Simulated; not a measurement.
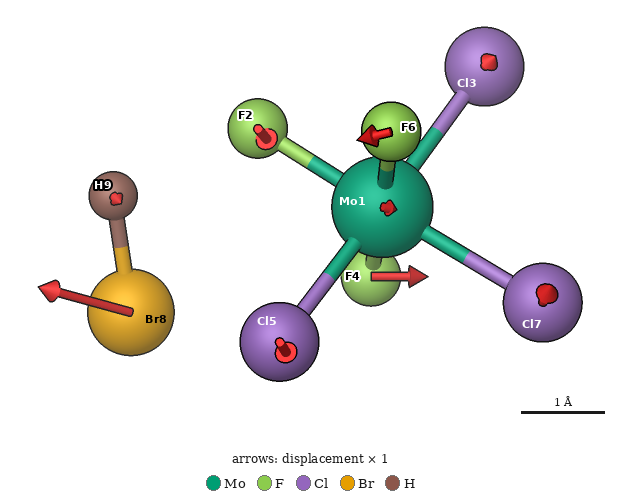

A relaxation of MoHBrCl3F3. The starting structure is drawn; red arrows show the displacements, at their true length. The two geometries are superimposed by the best rigid fit.

A ball-and-stick model, seen at a tilt.

The run was meant to prepare an end point of a later path (reaction) calculation, from a guessed geometry; whether the relaxed structure still is that end point isn't judged here.

All numbers below come from an electronic-structure code, RKS PBE/def2-SVP.

Input file:
```yaml
crystal:
  periodic: [false, false, false]
  atoms:
    - { symbol: Mo, position_ang: [0.064729, -0.124542, -0.17999] }
    - { symbol: F, position_ang: [-0.07745, -0.006811, 1.631409] }
    - { symbol: Cl, position_ang: [2.36724, -0.008304, 0.051003] }
    - { symbol: F, position_ang: [-0.012837, 1.719614, -0.300113] }
    - { symbol: Cl, position_ang: [-2.216588, -0.309502, -0.372476] }
    - { symbol: F, position_ang: [0.178488, -1.971468, 0.010327] }
    - { symbol: Cl, position_ang: [0.298123, -0.280262, -2.467753] }
    - { symbol: Br, position_ang: [-2.092476, 2.243144, 1.71097] }
    - { symbol: H, position_ang: [-1.411827, 1.288531, 2.651121] }
basis:
  gaussian: { orbitals: def2-SVP }
hamiltonian:
  xc: pbe
relax:
  f_tol: 0.03
  max_steps: 50
```

Run as
```bash
dft run input.yaml --threads 4 --pin off --max-ram 5120MiB --backend cpu --events-out ev --progress --plain --runs-dir out
```

> What did the optimiser do to the structure, and how much energy did it gain?

The atom that moves furthest after the best rigid fit is Br8 (1.41 Å). Largest moves by element: Br 1.41 Å, F 0.71 Å, Cl 0.63 Å, Mo 0.22 Å, H 0.19 Å. Some distances before and after: Cl5–Br8 3.297 → 3.479 Å, Mo1–F2 1.821 → 1.893 Å, Br8–H9 1.503 → 1.445 Å, Mo1–Cl7 2.305 → 2.291 Å. Among the angles between lasting bonds that change: F4–Mo1–Cl5 91.9° → 89.5°. Over 19 geometry steps the energy falls by 34.5 kJ/mol. Largest force component: 2 eV/Å at the start, 0.017 eV/Å at the end.

Run time: the PBE/def2-SVP relaxation behind this (9 atoms in its input) took 52 s of wall time on 4 threads of Intel Xeon at 2.8 GHz (Skylake/Cascade Lake), with a peak memory of 0.31 GiB. The host was shared with other jobs. The program was a development build.
